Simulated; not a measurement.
A series of calculations on SiH5SOBr

### Relaxation

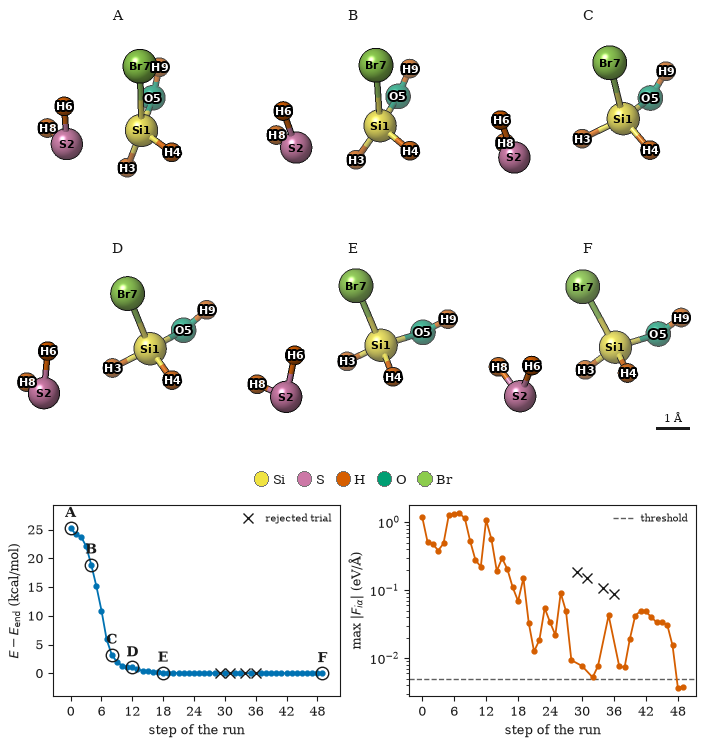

Frames of a relaxation of SiH5SOBr (started from a transition state, displaced along its imaginary mode), marked on the history of the run. A ball-and-stick model, seen at a tilt.

Method: RKS PBE0-D4/def2-TZVP. (force threshold 0.005 eV/Å; at most 200 steps)

Describe the path.

Answer. After 45 accepted moves (49 points after the start) the energy has fallen by 25.3 kcal/mol. The largest force component goes from 1.2 to 0.0038 eV/Å. The line search rejected the trial steps at points 29, 31, 34, 36 of the run, counted from 0. The atom that moves furthest after the best rigid fit is H9 (1.67 Å). By element the largest moves are H 1.67 Å, Br 1.42 Å, O 1.09 Å, S 0.89 Å, Si 0.63 Å. Among the contacts that change: Si1–S2 2.492 → 3.690 Å, S2–Br7 3.309 → 3.964 Å, Si1–Br7 2.455 → 2.234 Å, O5–H9 0.998 → 0.959 Å. Among the angles between lasting bonds that change: H3–Si1–Br7 162.0° → 108.9°, O5–Si1–Br7 88.7° → 110.0°, H4–Si1–O5 129.3° → 112.0°. From step 0 to 4: H6 moves most (0.54 Å), energy −6.37 kcal/mol. From step 4 to 8: H3 moves most (0.72 Å), energy −15.7 kcal/mol. From step 8 to 12: H6 moves most (0.54 Å), energy −2.20 kcal/mol. From step 12 to 18: H atoms move most (0.44 Å), energy −0.92 kcal/mol. From step 18 to 49: H8 moves most (0.58 Å), energy −0.10 kcal/mol.

| step | E − E(0), kcal/mol | largest force component, eV/Å | note |
| --- | --- | --- | --- |
| 0 | 0.00 | 1.1923 |  |
| 1 | -1.11 | 0.5133 |  |
| 2 | -1.49 | 0.4772 |  |
| 3 | -3.14 | 0.3829 |  |
| 4 | -6.37 | 0.4856 |  |
| 5 | -10.12 | 1.2754 |  |
| 6 | -14.37 | 1.3241 |  |
| 7 | -19.39 | 1.3406 |  |
| 8 | -22.07 | 1.1435 |  |
| 9 | -23.30 | 0.5270 |  |
| 10 | -23.95 | 0.2771 |  |
| 12 | -24.27 | 1.0753 |  |
| 14 | -24.91 | 0.1919 |  |
| 16 | -25.07 | 0.2028 |  |
| 18 | -25.18 | 0.0692 |  |
| 20 | -25.22 | 0.0332 |  |
| 22 | -25.23 | 0.0186 |  |
| 24 | -25.23 | 0.0339 |  |
| 26 | -25.24 | 0.0909 |  |
| 28 | -25.25 | 0.0094 |  |
| 31 | -25.25 | 0.1487 | rejected |
| 33 | -25.26 | 0.0077 |  |
| 35 | -25.26 | 0.0426 |  |
| 37 | -25.27 | 0.0076 |  |
| 39 | -25.27 | 0.0195 |  |
| 41 | -25.27 | 0.0493 |  |
| 43 | -25.28 | 0.0401 |  |
| 45 | -25.28 | 0.0337 |  |
| 47 | -25.28 | 0.0154 |  |
| 49 | -25.28 | 0.0038 |  |

### Relaxation

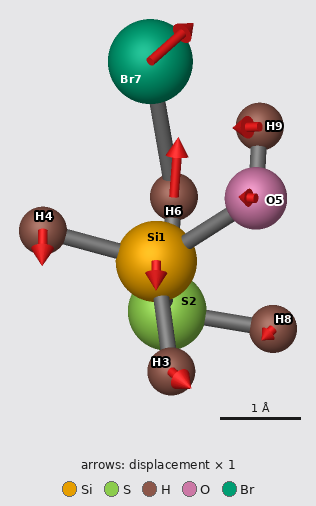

This is a relaxation of SiH5SOBr (started from a transition state, displaced along its imaginary mode). The starting structure is drawn; red arrows show the displacements, at their true length. The two geometries are superimposed by the best rigid fit.

Style: ball-and-stick. Shown from a free direction.

Computed with an electronic-structure code, RKS PBE0-D4/def2-TZVP. Set-up: force threshold 0.005 eV/Å; at most 200 steps.

**What did the optimiser do to the structure, and how much energy did it gain?**

After 16 geometry steps the energy has fallen by 18.7 kcal/mol. The largest force component goes from 1.1 to 0.004 eV/Å. The largest move after the best rigid fit is that of Br7, 0.91 Å. Largest moves by element: Br 0.91 Å, H 0.76 Å, Si 0.38 Å, O 0.26 Å, S 0.20 Å. Near-neighbour distances that change, for instance: Si1–Br7 2.933 → 4.032 Å, S2–H6 1.458 → 2.275 Å, S2–Br7 3.200 → 3.698 Å, H6–Br7 1.941 → 1.455 Å. Bonds break, among them: S2–H6 (1.46 → 2.27 Å). Among the angles between lasting bonds that change: S2–Si1–H3 93.9° → 110.0°, H4–Si1–O5 124.0° → 114.0°, S2–Si1–O5 120.2° → 112.8°. The run took 40 s on 8 threads of Arm Neoverse V1, on a shared host.

### Reaction

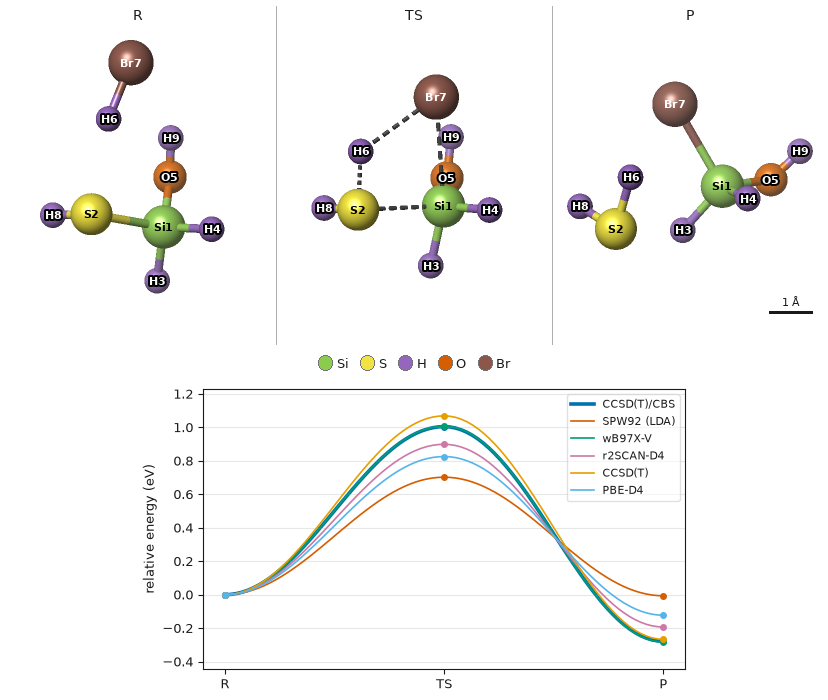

A reaction step of SiH₅SOBr, with its energy diagram. The picture is a ball-and-stick view, seen at a tilt. Dashed sticks mark bonds that form or break.

Stationary points at PBE0-D4/def2-TZVP, single-point energies with CCSD(T)/CBS, SPW92 (LDA), wB97X-V, r2SCAN-D4, CCSD(T), PBE-D4 (def2-TZVPP where no basis is named). The energies are electronic, without zero-point or thermal terms, and both ends are the minima reached downhill from the saddle, with any fragments still in contact. CCSD(T)/CBS stands for a frozen-core estimate: MP2 correlation extrapolated from def2-TZVPP and def2-QZVPP, CCSD(T) minus MP2 from the smaller set.

Question: Describe the step and its energetics.

Answer: Counted by bonded pieces, R holds HBr + SiH₄SO and P holds H₂S + SiH₃BrO. From R over the saddle to P, bonds form: Si1–Br7 (4.03 → 2.69 → 2.23 Å), S2–H6 (2.27 → 1.38 → 1.34 Å). Bonds break: Si1–S2 (2.16 → 2.37 → 3.69 Å), H6–Br7 (1.45 → 2.26 → 3.40 Å). The saddle has one imaginary mode, 206i cm⁻¹. With CCSD(T)/CBS the barrier is 1.00 eV from R and 1.28 eV from P, and P lies 0.28 eV below R.

```csv
level,barrier from R (eV),barrier from P (eV),P less R (eV)
CCSD(T)/CBS,1.00,1.28,−0.28
SPW92 (LDA),0.70,0.71,−0.01
wB97X-V,1.01,1.29,−0.28
r2SCAN-D4,0.90,1.09,−0.19
CCSD(T),1.07,1.34,−0.27
PBE-D4,0.83,0.95,−0.12
```

Against CCSD(T)/CBS, wB97X-V comes closest on the barrier from R (+0.00 eV) and SPW92 (LDA) misses most (−0.30 eV).

Limits of the set-up: the start holds two separate molecules, 2.3 Å apart at their closest, whose relative position is a soft coordinate.

### Reaction

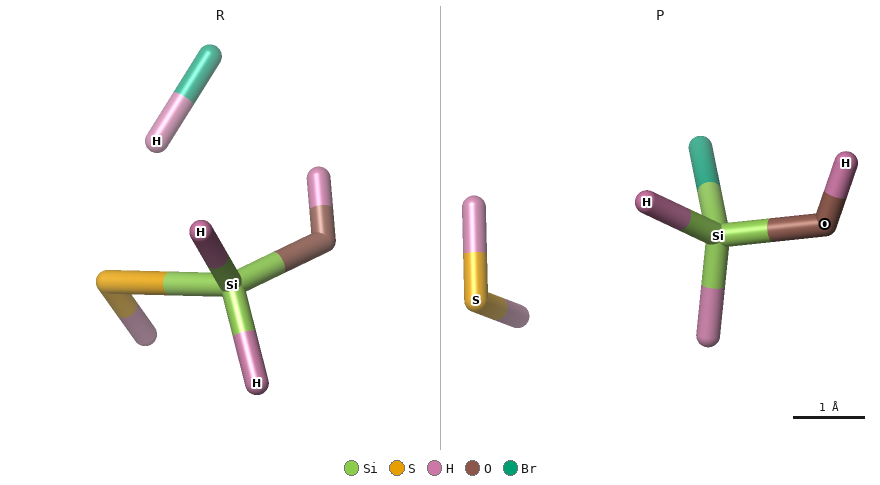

Reactant (R) and product (P) of one elementary step of SiH5SOBr. The picture is a stick view, seen at a tilt.

Stationary points at PBE0-D4/def2-TZVP, single-point energies with PBE-QIDH (def2-TZVPP where no basis is named). The energies are electronic, without zero-point or thermal terms, and both ends are the minima reached downhill from the saddle, with any fragments still in contact.

> Predict the saddle point between them and the barrier.

Counted by bonded pieces, R holds HBr + SiH₄SO and P holds H₂S + SiH₃BrO. From R over the saddle to P, bonds form: Br–Si (4.03 → 2.69 → 2.23 Å), H–S (2.27 → 1.38 → 1.34 Å). Bonds break: S–Si (2.16 → 2.37 → 3.69 Å), Br–H (1.45 → 2.26 → 3.40 Å). The saddle has one imaginary mode, 206i cm⁻¹. With PBE-QIDH the barrier is 22.5 kcal/mol from R and 28.2 kcal/mol from P, and P lies 5.7 kcal/mol below R.

The saddle point in the same view, with dashed sticks for the bonds that form or break:

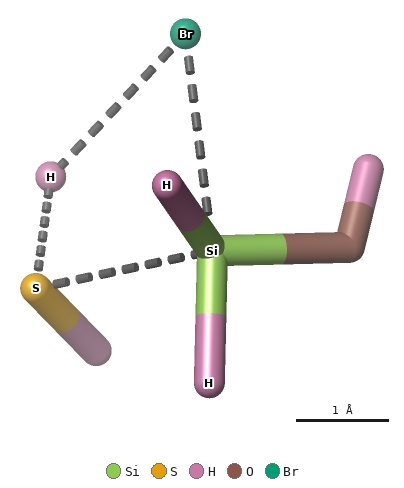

Limits of the set-up: the start holds two separate molecules, 2.3 Å apart at their closest, whose relative position is a soft coordinate.
